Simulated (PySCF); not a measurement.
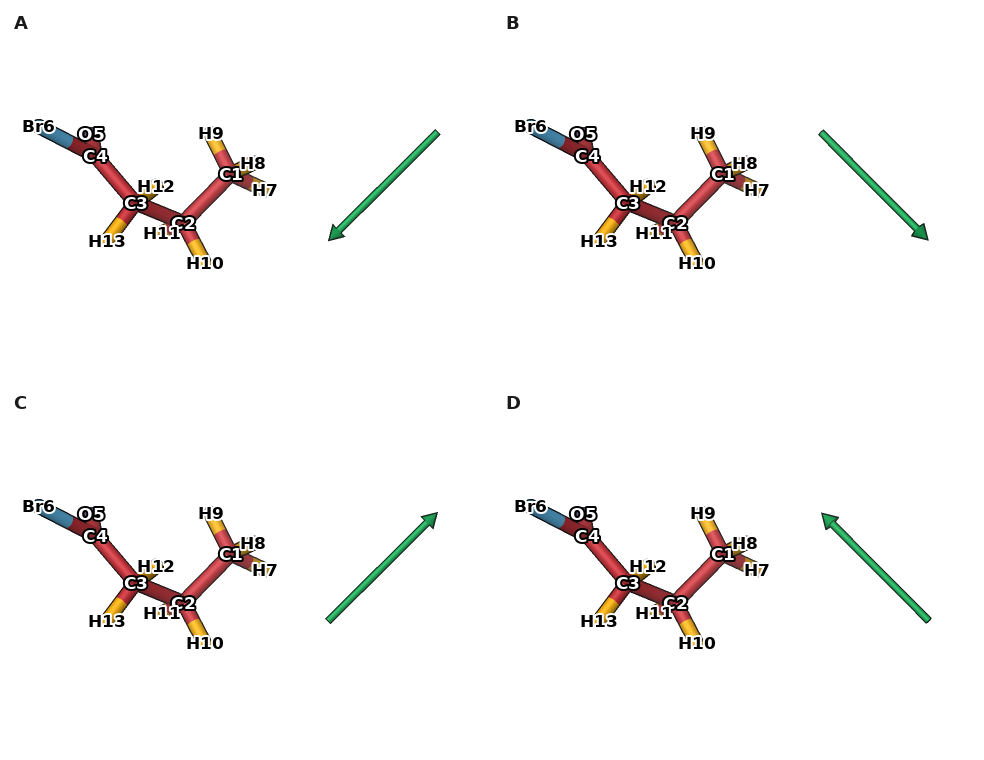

The same molecule four times, each with an arrow. The computed structure is the end point of a GFN2-xTB optimisation. No frequency run is at hand to confirm it as a minimum. Properties computed with B3LYP/def2-SVPD, gas phase (PySCF 2.14.0).

Question: Which arrow points along the dipole moment, from the negative to the positive end?

Answer: B. The dipole moment is 3.14 D; it points from the side of Br6 to the side of H10 (the outermost atoms at the two ends).

The geometry is semi-empirical. Around Br such bond lengths and angles can be off by a tenth of an ångström or more and by several degrees, and values that hang on the shape move with them.

The TDDFT B3LYP/def2-SVPD run behind this (13 atoms in its input) needed 22 s on one thread of Intel Xeon 6975P-C, with a peak memory of 0.77 GiB. The host was shared with other jobs, which can slow a run.
